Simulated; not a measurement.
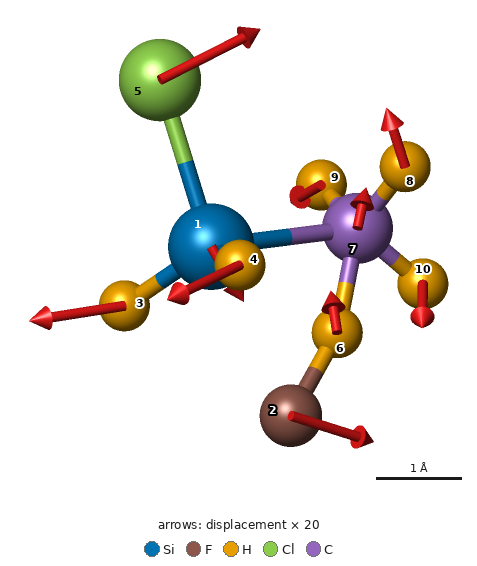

This is a constrained relaxation of CH$_{6}$ClFSi. The starting structure is drawn; red arrows show the displacements, 20 times their true length. The two geometries are superimposed by the best rigid fit.

Style: ball-and-stick. Shown at a tilt.

The reaction that was planned forms Si1–C7, F2–H6 and breaks Si1–F2, H6–C7 (atoms numbered from 1 in input order).

Method: RKS PBE0-D4/def2-SVP. (held fixed: the distance between atoms 1 (Si) and 7 (C), the distance between atoms 2 (F) and 6 (H), the distance between atoms 1 (Si) and 2 (F), the distance between atoms 6 (H) and 7 (C), counting from 1; force threshold 0.04 eV/Å; at most 150 steps)

Describe the change and its energy.

After 2 geometry steps the energy has fallen by 1.80 kcal/mol. Largest force component left free by the constraints: 0.65 eV/Å at the start, 0.029 eV/Å at the end. The atom that moves furthest after the best rigid fit is Cl5 (0.072 Å). Largest moves by element: Cl 0.072 Å, H 0.066 Å, F 0.063 Å, Si 0.038 Å, C 0.027 Å. Near-neighbour distances that change, for instance: Si1–Cl5 2.054 → 2.103 Å, Si1–H3 1.446 → 1.476 Å, C7–H8 1.088 → 1.099 Å, C7–H10 1.104 → 1.113 Å. Among the angles between lasting bonds that change: Si1–C7–H10 137.5° → 132.7°, Cl5–Si1–C7 97.5° → 94.2°, H6–C7–H10 72.9° → 69.8°.

Cost: the PBE0-D4/def2-SVP run behind this (10 atoms in its input) took 5.5 s on 3 threads of Intel Xeon at 2.3 GHz. Launch command: `dft run in.yaml --threads 3 --pin off --events-out ev --progress --plain --max-ram 6092MiB`. The host was shared with other jobs. The program was a development build.
